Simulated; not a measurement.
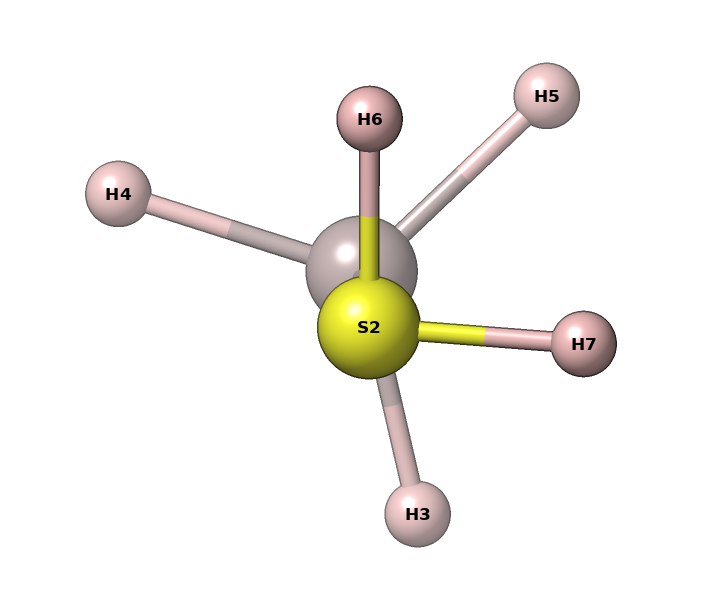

Al1 lies behind S2. The molecule seen nearly along the S2–Al1 bond, S2 in front. Distant atoms are faded towards the background colour. Computed geometry: PBE-D4/def2-SVP optimisation. No frequency run is at hand to confirm it as a minimum.

Q: What is the torsion angle H6–S2–Al1–H3? The sign is positive where the front bond must turn clockwise to cover the back bond.

A: 167°, antiperiplanar (anti).

The calculation behind this (7 atoms in its input) needed 9 s of wall time on 4 threads of Arm Neoverse V1. The host was shared, so the time is rough. The program was a development build.
